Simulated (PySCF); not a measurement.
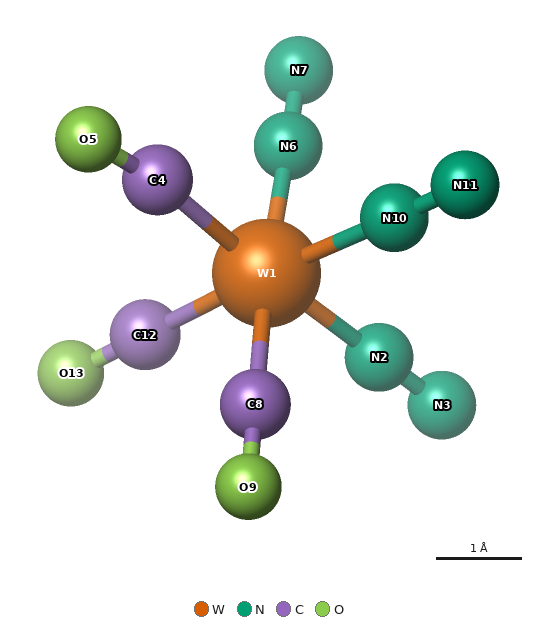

**Figure 1.** The starting structure (ball-and-stick view, seen at a tilt; atoms are numbered from 1 in the order of the input). Sticks mark near contacts.

Run report: C₃N₆O₃W, geometry relaxation

The run: geometry relaxation of C₃N₆O₃W (fac-W(N2)3(CO)3), SMILES N#[N]->[W](<-[C-]#[O+])(<-[C-]#[O+])(<-[C-]#[O+])(<-[N]#N)<-[N]#N. Method and program: PBE0-D3(BJ)/def2-SVP geometry optimisation, gas phase (PySCF 2.14.0).

### Output
```
step   0  E = -734.46147202  max force = 0.180517
step   1  E = -734.51265992  max force = 0.066732
step   2  E = -734.52099959  max force = 0.019189
step   3  E = -734.52313705  max force = 0.011097
step   4  E = -734.52385614  max force = 0.004097
step   5  E = -734.52391111  max force = 0.000974
step   6  E = -734.52392337  max force = 0.000567
step   7  E = -734.52392814  max force = 0.000708
step   8  E = -734.52393043  max force = 0.000260
optimisation converged
```

### Trajectory as extended XYZ (Å, eV, eV/Å), 9 frames, from step=0 to step=8
```
13
Properties=species:S:1:pos:R:3:forces:R:3 step=0 energy=-19985.71463
W     0.0670   -0.0692    0.0187   -4.2287   2.1481  -3.6165
N    -0.0010    0.0057    1.9332    0.0502  -0.5636   0.2645
N    -0.0284    0.0265    3.0233   -0.1042   0.2902   4.0066
C     0.1202    0.0224   -2.0168   -0.8656  -0.9776  -3.1154
O     0.0049   -0.0187   -3.1758    0.5271   0.4139   2.3585
N     1.9271    0.0511    0.0268    9.2826  -0.5810   0.5654
N     3.0767    0.0568    0.0593   -3.6627   0.3314  -0.1992
C    -1.9602    0.0161   -0.0125   -5.5810  -1.0222   0.4120
O    -3.1497   -0.0032    0.0406    4.6083   0.3949  -0.3658
N     0.0033    1.9334    0.0584    0.1743   1.9909  -0.0997
N    -0.0036    3.0415    0.0758   -0.0798   0.5236   0.0702
C     0.0414   -2.0023    0.0279    0.1013   1.1003  -0.2741
O    -0.0671   -3.1123   -0.0367   -0.2218  -4.0488  -0.0066
13
Properties=species:S:1:pos:R:3:forces:R:3 step=1 energy=-19987.10753
W     0.0397   -0.0523   -0.0053   -1.8004   0.7236  -1.6063
N     0.0450   -0.0014    2.0172   -0.1478  -0.2493   1.0030
N     0.0592    0.0241    3.1271    0.0320   0.0946   0.3865
C     0.0332    0.0087   -2.0632   -0.3531  -0.5596  -0.2042
O    -0.0839   -0.0152   -3.2055    0.2508   0.2040   0.4202
N     2.0292    0.0454    0.0867    3.4315  -0.3302   0.1656
N     3.1529    0.0684    0.1560   -1.5796   0.1334  -0.1071
C    -2.0148   -0.0079   -0.0718   -0.9668  -0.5341   0.3219
O    -3.1694   -0.0161   -0.0567    1.1159   0.1747  -0.1586
N     0.0008    2.0198    0.0338    0.1487   0.8591  -0.0417
N     0.0011    3.1306    0.0561   -0.0566  -0.0375   0.0254
C     0.0152   -2.0605   -0.0024   -0.1333   0.4096  -0.3076
O    -0.0776   -3.1956   -0.0498    0.0587  -0.8883   0.1031
13
Properties=species:S:1:pos:R:3:forces:R:3 step=2 energy=-19987.33446
W     0.0255   -0.0341   -0.0087   -0.7403  -0.0365  -0.5306
N    -0.1016   -0.0024    2.0753    0.3603   0.0047   0.9868
N    -0.1510    0.0288    3.1878   -0.0873  -0.0212  -0.4799
C     0.0631   -0.0244   -2.0319   -0.2826  -0.0780   0.4172
O     0.0186   -0.0335   -3.1741    0.0969   0.0227  -0.4791
N     2.0983    0.0231   -0.0438    0.3163  -0.0399   0.3514
N     3.2065    0.0553   -0.0458    0.3872   0.0244  -0.0924
C    -1.9992   -0.0448    0.0013    0.7421  -0.0246  -0.1064
O    -3.1389   -0.0475    0.0245   -0.8275  -0.0121  -0.0235
N     0.0262    2.0816    0.0478    0.0803   0.3846   0.0012
N     0.0353    3.1918    0.0835   -0.0307  -0.1779  -0.0083
C     0.0044   -2.0498   -0.0315   -0.0880  -0.1186  -0.0670
O    -0.0565   -3.1962   -0.0621    0.0732   0.0725   0.0307
13
Properties=species:S:1:pos:R:3:forces:R:3 step=3 energy=-19987.39262
W    -0.0123   -0.0247   -0.0325   -0.1062  -0.2695   0.0761
N     0.0453   -0.0067    2.0955   -0.1058   0.1079   0.4498
N     0.0773    0.0202    3.2064    0.0011  -0.0552  -0.3456
C    -0.0605   -0.0400   -2.0391    0.1557   0.1522   0.1725
O    -0.1130   -0.0422   -3.1838   -0.0211  -0.0623  -0.3042
N     2.1087    0.0137    0.1027   -0.3990   0.0880  -0.2287
N     3.2113    0.0483    0.1740    0.5706  -0.0280   0.0741
C    -2.0218   -0.0648   -0.0983    0.4421   0.2039   0.1376
O    -3.1649   -0.0737   -0.1399   -0.5100  -0.0887  -0.0408
N     0.0174    2.1131    0.0221   -0.0216   0.0482   0.0070
N     0.0315    3.2218    0.0576   -0.0012  -0.0581  -0.0163
C    -0.0280   -2.0338   -0.0625   -0.0358  -0.2263   0.0399
O    -0.0604   -3.1833   -0.0800    0.0310   0.1880  -0.0211
13
Properties=species:S:1:pos:R:3:forces:R:3 step=4 energy=-19987.41219
W    -0.0078   -0.0273   -0.0211   -0.1570  -0.0643  -0.1174
N    -0.0061   -0.0076    2.1129    0.0310   0.0486   0.0372
N    -0.0055    0.0126    3.2221   -0.0144  -0.0262  -0.0323
C    -0.0189   -0.0308   -2.0382    0.0026   0.0385  -0.0157
O    -0.0500   -0.0368   -3.1867    0.0181  -0.0189   0.1012
N     2.1235    0.0125    0.0448    0.1889   0.0479   0.0017
N     3.2329    0.0402    0.0825   -0.1740  -0.0263  -0.0121
C    -2.0245   -0.0525   -0.0599   -0.1149   0.0564   0.0116
O    -3.1740   -0.0675   -0.0888    0.2107  -0.0259  -0.0016
N     0.0131    2.1103    0.0251    0.0176  -0.0281   0.0312
N     0.0223    3.2188    0.0540   -0.0086   0.0154  -0.0169
C    -0.0233   -2.0380   -0.0514   -0.0146  -0.0315   0.0283
O    -0.0511   -3.1860   -0.0732    0.0146   0.0143  -0.0151
13
Properties=species:S:1:pos:R:3:forces:R:3 step=5 energy=-19987.41369
W    -0.0113   -0.0279   -0.0204   -0.0112  -0.0012  -0.0089
N    -0.0107   -0.0029    2.1152    0.0264   0.0122   0.0196
N    -0.0139    0.0151    3.2241   -0.0096  -0.0126  -0.0089
C    -0.0143   -0.0308   -2.0320   -0.0212   0.0040  -0.0098
O    -0.0372   -0.0406   -3.1801    0.0166  -0.0037  -0.0051
N     2.1227    0.0152    0.0352    0.0501   0.0116   0.0195
N     3.2313    0.0404    0.0661   -0.0319  -0.0108  -0.0116
C    -2.0217   -0.0502   -0.0569   -0.0174   0.0088  -0.0018
O    -3.1695   -0.0700   -0.0863   -0.0080  -0.0067  -0.0030
N     0.0124    2.1093    0.0294    0.0100  -0.0169   0.0123
N     0.0214    3.2178    0.0569   -0.0056   0.0083  -0.0099
C    -0.0270   -2.0399   -0.0517   -0.0058  -0.0101   0.0152
O    -0.0515   -3.1878   -0.0772    0.0076   0.0172  -0.0074
13
Properties=species:S:1:pos:R:3:forces:R:3 step=6 energy=-19987.41402
W    -0.0134   -0.0259   -0.0193    0.0057   0.0129   0.0076
N    -0.0079   -0.0054    2.1178    0.0100   0.0144  -0.0103
N    -0.0109    0.0069    3.2266   -0.0036  -0.0100   0.0078
C    -0.0146   -0.0280   -2.0309   -0.0134  -0.0080  -0.0008
O    -0.0320   -0.0386   -3.1790    0.0098   0.0000  -0.0083
N     2.1228    0.0139    0.0354   -0.0292   0.0093   0.0123
N     3.2310    0.0347    0.0635    0.0281  -0.0072  -0.0075
C    -2.0243   -0.0475   -0.0570    0.0111  -0.0045   0.0000
O    -3.1719   -0.0694   -0.0885   -0.0208  -0.0008  -0.0018
N     0.0097    2.1108    0.0267    0.0082  -0.0118   0.0129
N     0.0169    3.2195    0.0498   -0.0035   0.0069  -0.0075
C    -0.0270   -2.0376   -0.0484   -0.0065  -0.0018  -0.0029
O    -0.0478   -3.1855   -0.0745    0.0040   0.0005  -0.0014
13
Properties=species:S:1:pos:R:3:forces:R:3 step=7 energy=-19987.41415
W    -0.0157   -0.0242   -0.0184    0.0139   0.0115   0.0118
N    -0.0058   -0.0022    2.1195   -0.0052  -0.0016  -0.0221
N    -0.0085    0.0064    3.2283    0.0020  -0.0029   0.0120
C    -0.0151   -0.0295   -2.0304   -0.0021  -0.0022   0.0067
O    -0.0262   -0.0428   -3.1786    0.0012   0.0002  -0.0004
N     2.1218    0.0151    0.0352   -0.0364  -0.0005   0.0036
N     3.2303    0.0323    0.0597    0.0214  -0.0025  -0.0035
C    -2.0272   -0.0478   -0.0573    0.0135  -0.0055   0.0000
O    -3.1748   -0.0724   -0.0907   -0.0049   0.0021   0.0004
N     0.0101    2.1119    0.0300   -0.0040   0.0015  -0.0051
N     0.0170    3.2207    0.0510    0.0009  -0.0004  -0.0007
C    -0.0287   -2.0359   -0.0489    0.0003   0.0084  -0.0042
O    -0.0466   -3.1837   -0.0772   -0.0005  -0.0080   0.0014
13
Properties=species:S:1:pos:R:3:forces:R:3 step=8 energy=-19987.41421
W    -0.0158   -0.0227   -0.0174    0.0134   0.0000   0.0092
N    -0.0058   -0.0044    2.1200   -0.0052   0.0045  -0.0080
N    -0.0086    0.0007    3.2289    0.0022  -0.0029   0.0028
C    -0.0146   -0.0279   -2.0293    0.0017  -0.0033   0.0008
O    -0.0241   -0.0413   -3.1775   -0.0014   0.0001  -0.0001
N     2.1212    0.0142    0.0354   -0.0043   0.0037   0.0022
N     3.2299    0.0288    0.0580   -0.0051  -0.0026  -0.0022
C    -2.0271   -0.0466   -0.0565   -0.0001  -0.0041  -0.0003
O    -3.1747   -0.0714   -0.0900    0.0009   0.0014   0.0006
N     0.0085    2.1134    0.0274   -0.0011   0.0049   0.0012
N     0.0143    3.2223    0.0456    0.0005  -0.0039  -0.0013
C    -0.0278   -2.0346   -0.0472   -0.0005   0.0049  -0.0064
O    -0.0448   -3.1825   -0.0752   -0.0011  -0.0026   0.0016
```

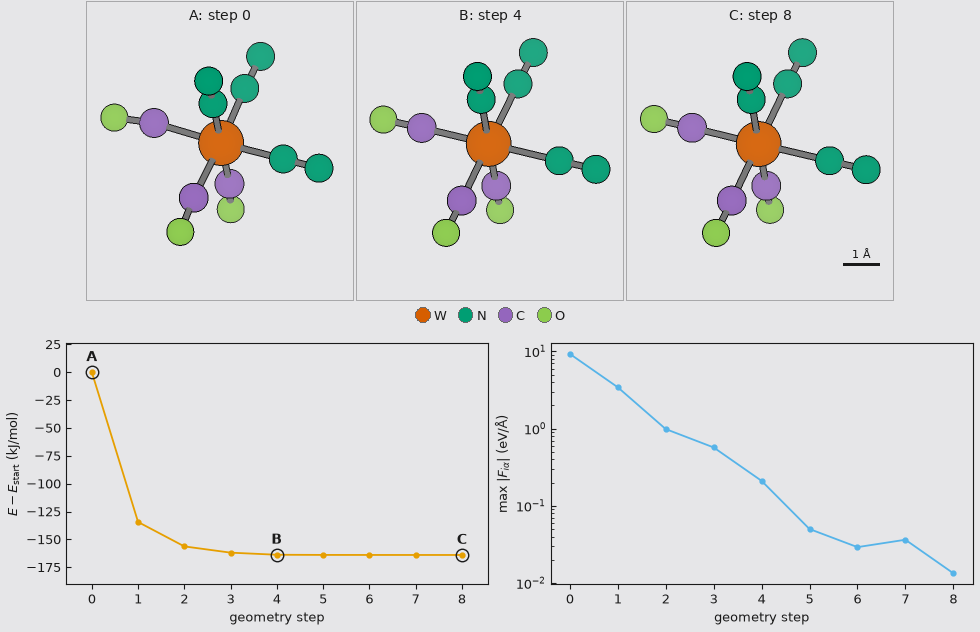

**Figure 2.** Frames of the relaxation (ball-and-stick view, seen at a tilt) above the curves, on which the letters mark them (steps are counted from 0).

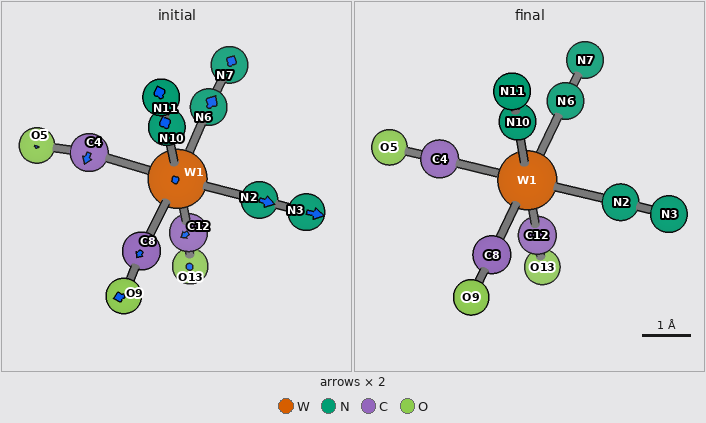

**Figure 3.** Before (left) and after (right) the relaxation, at one scale (ball-and-stick view, seen at a tilt). The blue arrows give the displacements, magnified 2 times. N3 moves most after the best rigid fit: 0.21 Å. By element the largest moves are N 0.21 Å, C 0.15 Å, O 0.15 Å, W 0.10 Å. Among the contacts that change: W1–N6 1.864 → 2.138 Å, W1–N2 1.917 → 2.138 Å, W1–N10 2.004 → 2.137 Å, W1–C12 1.933 → 2.012 Å. Among the angles that change: W1–C4–O5 171.5° → 179.3°, N6–W1–C8 173.9° → 179.6°, C8–W1–N10 85.8° → 91.4°. The energy falls by 164.0 kJ/mol in 8 geometry steps. The largest force component goes from 9.3 to 0.013 eV/Å. (Atoms are counted from 1 in the order of the input.)

This output came from the following input.

### The input
```
{"job": {"xc": "PBE0", "basis": "def2-SVP", "d3": "d3bj", "grid": 1, "maxiter": 30, "shake": 0.03, "kind": "geom"}, "charge": 0, "multiplicity": 1}
W      0.067030    -0.069160     0.018740
N     -0.001030     0.005750     1.933210
N     -0.028440     0.026500     3.023260
C      0.120220     0.022440    -2.016840
O      0.004920    -0.018750    -3.175820
N      1.927140     0.051060     0.026760
N      3.076740     0.056820     0.059280
C     -1.960240     0.016120    -0.012480
O     -3.149730    -0.003160     0.040650
N      0.003330     1.933450     0.058420
N     -0.003600     3.041470     0.075790
C      0.041440    -2.002320     0.027940
O     -0.067140    -3.112310    -0.036720
```

The first line tells a small driver script what to run in PySCF; the rest is the geometry in Å.

Launched with:
```bash
OMP_NUM_THREADS=1 python <driver script> task.json out
```

### Results in brief

| quantity | value |
| --- | --- |
| outcome | converged |
| total energy | −734.523930 hartree |
| dipole moment | 2.45 D |
| point group | C3v |
| hardware | 1 CPU thread, shared host |
| wall time | 4.5 min |
| peak memory | 0.94 GiB |

Hardware used: one thread of Arm Neoverse V1. The machine was shared with other jobs.
